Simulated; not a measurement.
AlNH₄Cl₂: several calculations on one system

## 1. Relaxation

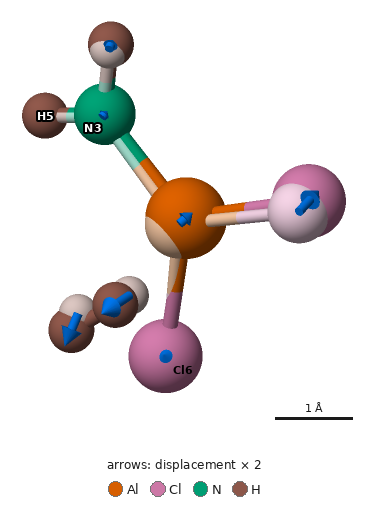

A relaxation of AlNH$_{4}$Cl$_{2}$. The starting structure is drawn faded, the final one solid; blue arrows show the displacements, magnified 2 times. The two geometries are superimposed by the best rigid fit.

A ball-and-stick model, seen from a free direction.

The run was meant to prepare an end point of a later path (reaction) calculation, from a guessed geometry; whether the relaxed structure still is that end point isn't judged here.

The calculation used RKS B3LYP/def2-SVP.

The input:
```yaml
crystal:
  periodic: [false, false, false]
  atoms:
    - { symbol: Al, position_ang: [0.014489, -0.169519, -0.049074] }
    - { symbol: Cl, position_ang: [0.010493, -0.662268, 2.085706] }
    - { symbol: "N", position_ang: [1.548441, -0.089583, -0.898483] }
    - { symbol: H, position_ang: [2.44889, -0.261239, -0.460261] }
    - { symbol: H, position_ang: [1.656511, 0.162972, -1.877227] }
    - { symbol: Cl, position_ang: [-1.808691, 0.047599, -1.05896] }
    - { symbol: H, position_ang: [-0.180805, 2.377406, 0.992722] }
    - { symbol: H, position_ang: [-0.145228, 1.834933, 1.465577] }
basis:
  gaussian: { orbitals: def2-SVP }
hamiltonian:
  xc: b3lyp
relax:
  f_tol: 0.03
  max_steps: 50
output:
  orbitals: {}
```

Command:
```bash
dft run input.yaml --threads 2 --pin off --max-ram 3072MiB --backend cpu --events-out ev --progress --plain --runs-dir out
```

What did the optimiser do to the structure, and how much energy did it gain?

Answer. Over 10 accepted moves (12 points after the start) the energy falls by 0.125 eV. The largest force component goes from 1.3 to 0.023 eV/Å. The line search rejected the trial steps at points 9, 11 of the run, counted from 0. The forces were under the threshold at step 5 (counted from 0), but the run went on from there. H8 moves most after the best rigid fit: 0.33 Å. Largest moves by element: H 0.33 Å, Cl 0.28 Å, Al 0.12 Å, N 0.06 Å. Some distances before and after: Al1–Cl2 2.191 → 2.104 Å, H7–H8 0.721 → 0.762 Å, Al1–Cl6 2.095 → 2.101 Å. Cost: 25 s on 2 threads of Arm Neoverse V1 (shared host), peak memory 0.18 GiB.

Limits of the set-up: the start holds two separate molecules, 2.5 Å apart at their closest, whose relative position is a soft coordinate and is computed without a dispersion correction.

## 2. Relaxation

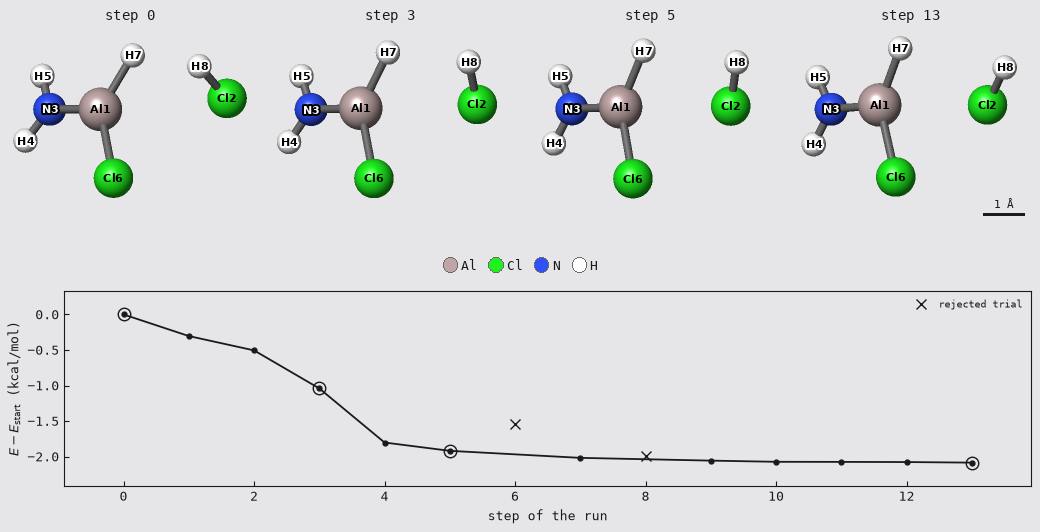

Frames of a relaxation of AlNH$_{4}$Cl$_{2}$, marked on the history of the run. Style: ball-and-stick. Shown from a free direction.

The run was meant to prepare an end point of a later path (reaction) calculation, from a guessed geometry; whether the relaxed structure still is that end point isn't judged here.

These are results of an electronic-structure code, RKS B3LYP/def2-SVP, not measurements. Settings: no spin polarisation; force threshold 0.03 eV/Å; at most 50 steps.

Describe the path.

Answer. After 11 accepted moves (13 points after the start) the energy has fallen by 2.08 kcal/mol. The largest force component goes from 0.84 to 0.011 eV/Å. The line search rejected the trial steps at points 6, 8 of the run, counted from 0. The forces were under the threshold at step 7 (counted from 0), but the run went on from there. The atom that moves furthest after the best rigid fit is H8 (0.63 Å). By element the largest moves are H 0.63 Å, Cl 0.51 Å, Al 0.11 Å, N 0.05 Å. Some distances before and after: Al1–Cl2 3.427 → 3.026 Å, Cl2–H8 1.340 → 1.293 Å, Al1–Cl6 2.108 → 2.124 Å, Al1–H7 1.567 → 1.575 Å. Among the angles between lasting bonds that change: N3–Al1–Cl6 121.1° → 117.4°, Al1–N3–H4 128.4° → 125.1°, Al1–N3–H5 121.8° → 124.7°. Cost: 33 s on 2 threads of Arm Neoverse V1, with other jobs on the host, peak memory 0.17 GiB. From step 0 to 3: Cl2 moves most (0.28 Å), energy −1.04 kcal/mol. From step 3 to 5: H8 moves most (0.22 Å), energy −0.88 kcal/mol. From step 5 to 13: H8 moves most (0.24 Å), energy −0.17 kcal/mol.

```json
{"step": "0", "E − E(0), kcal/mol": "0.00", "largest force component, eV/Å": "0.8370", "note": ""}
{"step": "1", "E − E(0), kcal/mol": "-0.30", "largest force component, eV/Å": "1.0879", "note": ""}
{"step": "2", "E − E(0), kcal/mol": "-0.51", "largest force component, eV/Å": "0.9772", "note": ""}
{"step": "3", "E − E(0), kcal/mol": "-1.04", "largest force component, eV/Å": "0.9267", "note": ""}
{"step": "4", "E − E(0), kcal/mol": "-1.80", "largest force component, eV/Å": "0.3491", "note": ""}
{"step": "5", "E − E(0), kcal/mol": "-1.92", "largest force component, eV/Å": "0.2571", "note": ""}
{"step": "6", "E − E(0), kcal/mol": "-1.54", "largest force component, eV/Å": "0.9316", "note": "rejected"}
{"step": "7", "E − E(0), kcal/mol": "-2.02", "largest force component, eV/Å": "0.0298", "note": ""}
{"step": "8", "E − E(0), kcal/mol": "-1.99", "largest force component, eV/Å": "0.3361", "note": "rejected"}
{"step": "9", "E − E(0), kcal/mol": "-2.06", "largest force component, eV/Å": "0.0942", "note": ""}
{"step": "10", "E − E(0), kcal/mol": "-2.07", "largest force component, eV/Å": "0.0132", "note": ""}
{"step": "11", "E − E(0), kcal/mol": "-2.07", "largest force component, eV/Å": "0.1075", "note": ""}
{"step": "12", "E − E(0), kcal/mol": "-2.08", "largest force component, eV/Å": "0.0737", "note": ""}
{"step": "13", "E − E(0), kcal/mol": "-2.08", "largest force component, eV/Å": "0.0112", "note": ""}
```

## 3. Path

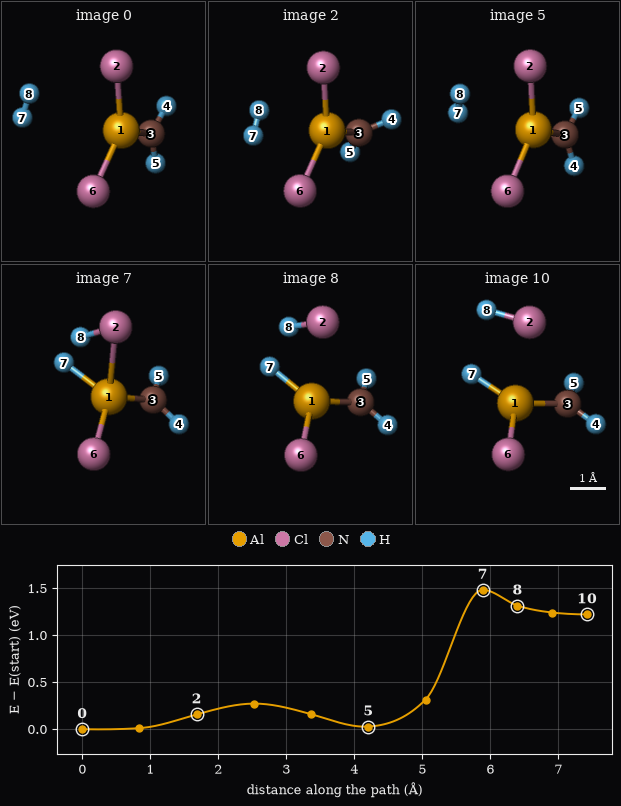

NEB run on AlNH₄Cl₂, made up at the start of AlNH2Cl2 and H2. Images are numbered from 0 (start) to 10 (end). The picture is a ball-and-stick view, seen at a tilt.

Level of theory: RKS B3LYP/def2-SVP. Settings: 9 movable images; climbing image; force threshold 0.05 eV/Å; iteration limit 60; starting path through a guess of the saddle point.

Question: What happens along the path, and what is the barrier?

Answer: The path has more than one stage, and so few images may leave a stage unresolved. Breaking: Al1–Cl2 (2.10 → 2.51 at the top → 3.03 Å), H7–H8 (0.76 → 1.23 at the top → 2.87 Å). Forming: Al1–H7 (2.99 → 1.66 at the top → 1.57 Å), Cl2–H8 (3.10 → 1.46 at the top → 1.29 Å). Forward barrier 1.48 eV, backward barrier 0.26 eV, with image 7 at the top; the reaction energy is +1.22 eV. The profile has 2 maxima (images 3, 7) with a dip at image 5 (+0.03 eV), so the process runs in steps. The band converged in 23 iterations. The largest component of the band force went from 9.3 to 0.047 eV/Å. The climbing image converged on the top of the path. Its vibrational analysis gives one imaginary mode (627i cm⁻¹), as a transition state must have.

Limits of the set-up: the start holds two separate molecules, 2.9 Å apart at their closest, whose relative position is a soft coordinate and is computed without a dispersion correction.

The run took 7 min on 2 threads of Arm Neoverse V1 (shared host), peak memory 0.18 GiB.
